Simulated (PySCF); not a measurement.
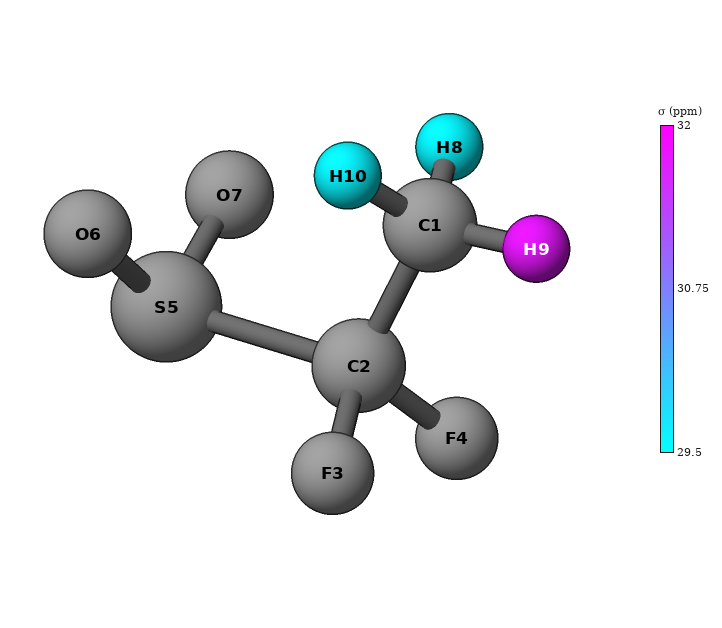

Atoms are coloured by their isotropic NMR shieldings (H only, the others grey). Charge −1, singlet. The geometry was computed by an optimisation with GFN2-xTB. No frequency run is at hand to confirm it as a minimum. Level of theory: GIAO PBE0/pcSseg-1 NMR shielding, non-relativistic, gas phase (PySCF 2.14.0).

List the isotropic NMR shieldings of the H atoms.

```tsv
atom	σ (ppm)
H8	29.59
H9	31.76
H10	29.60
```

Cost: the PBE0/pcSseg-1 NMR shielding run behind this (10 atoms in its input) took 20 s on one thread of Arm Neoverse V1, with a peak memory of 0.69 GiB. The host was shared, so the time is rough.
